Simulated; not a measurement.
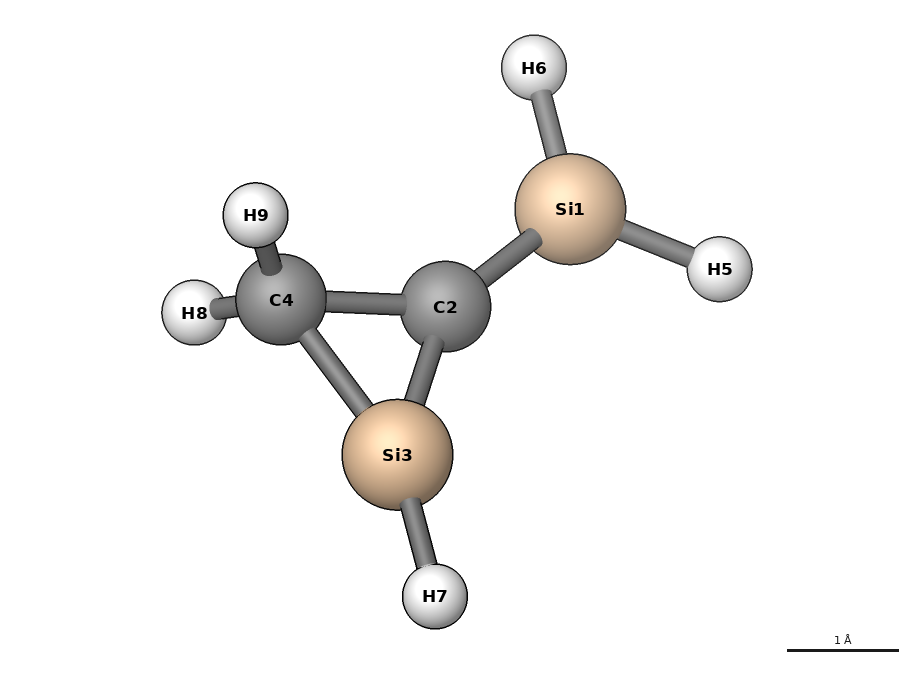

Charge +1, singlet. The computed structure is the end point of a PBE0-D4/def2-TZVP optimisation. No frequency run is at hand to confirm it as a minimum.

Give the bond lengths.

```tsv
bond	length (Å)
Si1–C2	1.723
Si1–H5	1.472
Si1–H6	1.474
C2–Si3	1.710
C2–C4	1.580
Si3–C4	1.815
Si3–H7	1.475
C4–H8	1.089
C4–H9	1.089
```

Cost: the PBE0-D4/def2-TZVP run behind this (9 atoms in its input) took 40 s of wall time on 2 threads of Arm Neoverse V1. The host was shared, so the time is rough. The program was a development build.
